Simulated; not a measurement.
C$_{2}$H$_{9}$AsOSi (SMILES C[AsH][SiH](C)O)

```xyz
14

C    -1.1444   -1.5171    1.1368
As    0.0128   -0.0703    1.8934
Si    0.9296    0.5764   -0.1984
C    -0.2754    1.7039   -1.1079
O     1.2050   -0.8343   -1.0716
H    -2.0420   -1.0518    0.7028
H    -0.6188   -2.0924    0.3640
H    -1.4574   -2.1804    1.9557
H     1.2138   -0.9744    2.1864
H     2.2118    1.3178    0.0272
H    -1.2482    1.2072   -1.2550
H     0.1117    1.9937   -2.0996
H    -0.4459    2.6282   -0.5312
H     1.5345   -0.7355   -1.9736
```

All numbers below come from RKS B3LYP-D4/def2-SVP.

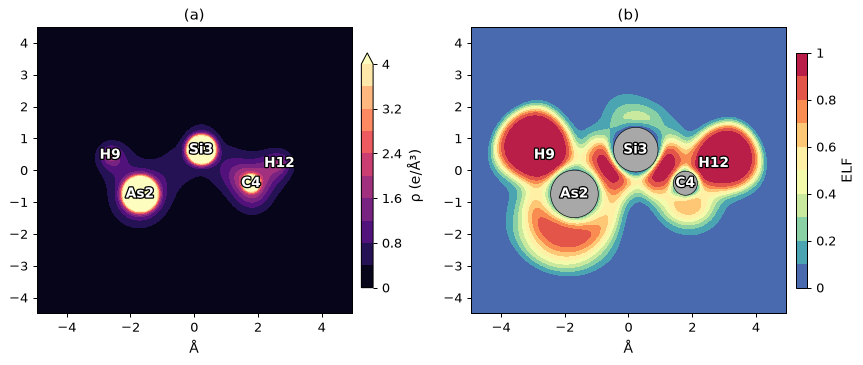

Figure 1. (a) electron density; (b) electron localisation function on the plane of atoms Si3, As2 and H9. Grey discs cover the atomic cores in the ELF map.

> Read the bonding off the picture.

- Atoms in the plane: As, Si, C and H.
- C–Si (1.88 Å): ρ is about 0.95 e/Å³ halfway; the ELF peaks at about 0.95 between the atoms: a shared electron pair.
- Si–As (2.37 Å): ρ at the midpoint is about 0.66 e/Å³; the ELF peaks at about 0.95 between the atoms; a covalent bond.
- C–H (1.10 Å): ρ is about 1.9 e/Å³ halfway; the ELF climbs to about 1 towards the hydrogen, as it does in any bond to H; an ordinary covalent bond to hydrogen.
- The ELF also peaks beside As2, away from the bonds: lone-pair regions.

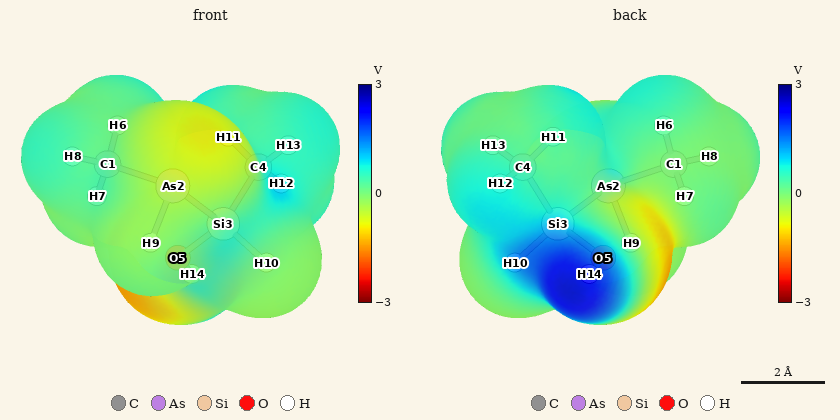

Figure 2. The electrostatic potential painted on the density surface at 0.002 e/bohr³, seen from the front and from behind; red is negative and blue positive.

> Where is the surface potential most negative and most positive?

The most negative region (about −1.4 V) lies over O5, the most positive (about +2.4 V) over H14. O5 is a likely acceptor of a hydrogen bond.

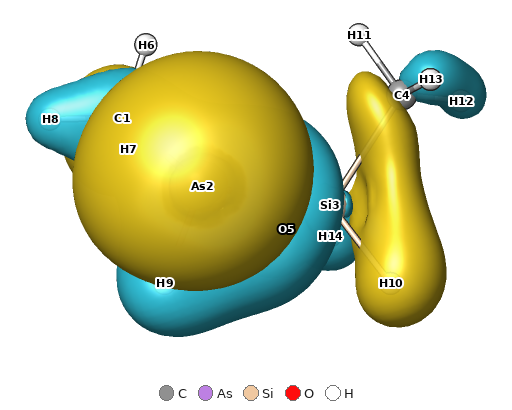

Figure 3. The HOMO at ±0.06 Å⁻³ᐟ² (yellow and cyan are the two phases), seen at a tilt.

> Describe this orbital and give its energy.

By Hirshfeld shares it lies mainly on As2 (about 65 %), Si3 (about 15 %) and C1 (about 5 %). Its energy is −6.54 eV.

Time and hardware: the B3LYP-D4/def2-SVP relaxation behind this (14 atoms in its input) took 75 s on 2 threads of Arm Neoverse V1, with a peak memory of 0.38 GiB. Command: `dft run input.yaml --threads 2 --pin off --max-ram 3072MiB --backend cpu --events-out ev --progress --plain --runs-dir out`. The host was shared, and the program was a development build.
